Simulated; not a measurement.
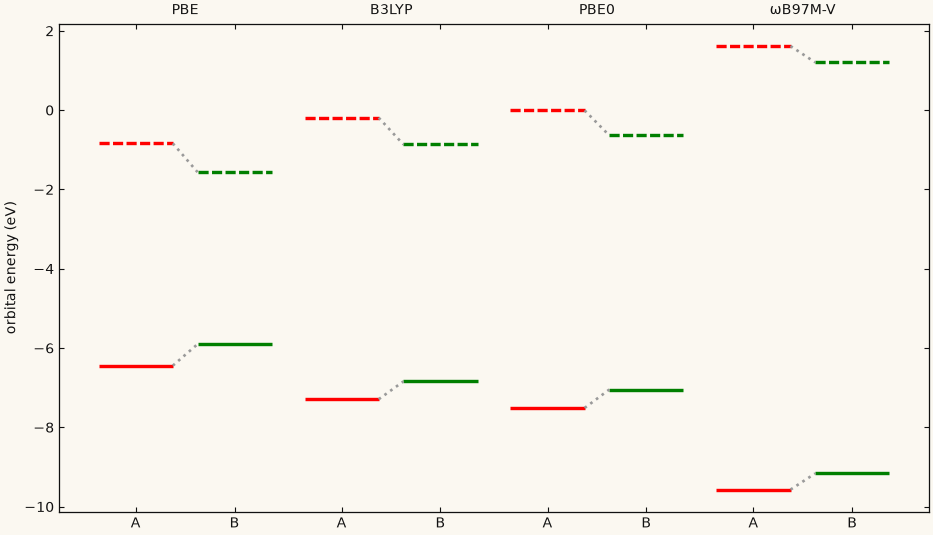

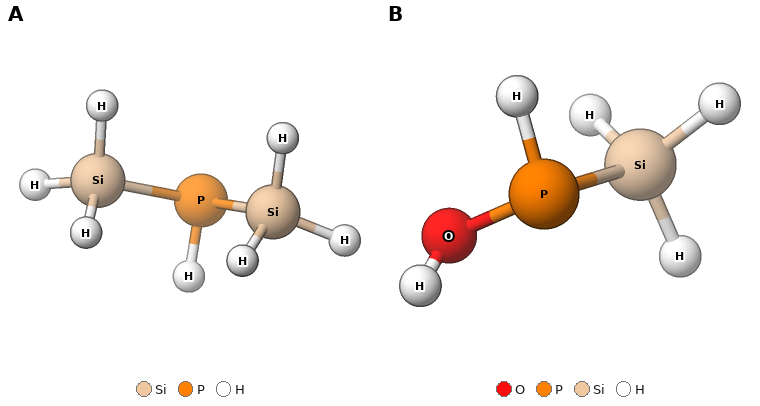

One change: A, Si₂PH₇ (SMILES [SiH3]P[SiH3]), becomes B, SiPH₅O (SMILES OP[SiH3], trivalent P–OH tautomer). SiH₃ on P is replaced by OH. HOMO (solid) and LUMO (dashed) computed in def2-TZVPP at PBE0-D4/def2-TZVP geometries, both minima by their frequencies, gas phase. Empty levels above zero depend strongly on the basis.

What does the change do to HOMO and LUMO?

PBE: the HOMO rises by 0.54 eV, the LUMO falls by 0.73 eV, and the separation goes from 5.61 to 4.34 eV. B3LYP: the HOMO rises by 0.45 eV, the LUMO falls by 0.68 eV, and the separation goes from 7.10 to 5.98 eV. PBE0: the HOMO rises by 0.47 eV, the LUMO falls by 0.63 eV, and the separation goes from 7.51 to 6.41 eV. ωB97M-V: the HOMO rises by 0.41 eV, the LUMO falls by 0.41 eV, and the separation goes from 11.19 to 10.37 eV.

Do the functionals agree on the effect?

They agree on the direction for both levels; the HOMO shift lies between 0.41 and 0.54 eV and the LUMO shift between −0.73 and −0.41 eV, while the separations themselves differ by up to 6.0 eV between functionals.
